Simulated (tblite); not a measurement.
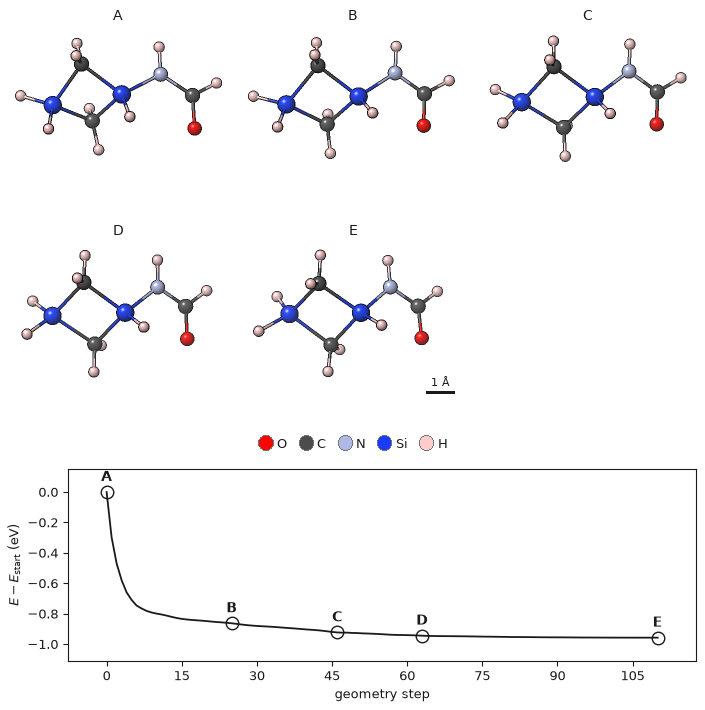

Frames of a relaxation of C3H9NOSi2, marked on the history of the run. Style: ball-and-stick. Shown at a tilt.

Level of theory: GFN2-xTB geometry optimisation, gas phase (tblite 0.8.0). 

Question: Describe the path.

Answer: An H atom moves most after the best rigid fit: 1.36 Å. By element the largest moves are H 1.36 Å, C 0.54 Å, O 0.52 Å, Si 0.48 Å, N 0.22 Å. Among the contacts that change: O–Si 3.035 → 2.719 Å, C–N 1.422 → 1.335 Å, C–O 1.261 → 1.208 Å, C–Si 1.869 → 1.917 Å. Among the angles between lasting bonds that change: C–Si–H 109.4° → 121.9°, H–C–H 117.8° → 106.4°, H–C–H 116.8° → 106.5°. Among other motions, torsion angles change about C–Si by about 40°, C–Si by about 35°, C–Si by about 35°. After 110 geometry steps the energy has fallen by 0.957 eV. From step 0 to 25: an H atom moves most (0.32 Å), energy −0.863 eV. From step 25 to 46: an H atom moves most (0.49 Å), energy −0.060 eV. From step 46 to 63: an H atom moves most (0.39 Å), energy −0.022 eV. From step 63 to 110: an H atom moves most (0.42 Å), energy −0.013 eV.

| step | E − E(0), eV |
| --- | --- |
| 0 | 0.0000 |
| 1 | -0.2976 |
| 2 | -0.4693 |
| 3 | -0.5796 |
| 4 | -0.6601 |
| 5 | -0.7094 |
| 6 | -0.7465 |
| 7 | -0.7656 |
| 8 | -0.7816 |
| 9 | -0.7919 |
| 10 | -0.7992 |
| 15 | -0.8336 |
| 21 | -0.8516 |
| 26 | -0.8667 |
| 31 | -0.8821 |
| 36 | -0.8930 |
| 42 | -0.9081 |
| 47 | -0.9242 |
| 52 | -0.9298 |
| 57 | -0.9382 |
| 63 | -0.9442 |
| 68 | -0.9472 |
| 73 | -0.9490 |
| 78 | -0.9513 |
| 84 | -0.9535 |
| 89 | -0.9549 |
| 94 | -0.9559 |
| 99 | -0.9566 |
| 105 | -0.9570 |
| 110 | -0.9572 |

Run time: the GFN2-xTB geometry optimisation behind this (16 atoms in its input) took 0.68 s (wall time) on one thread of Arm Neoverse V2, with a peak memory of 0.18 GiB. The host was shared, so the time is rough.
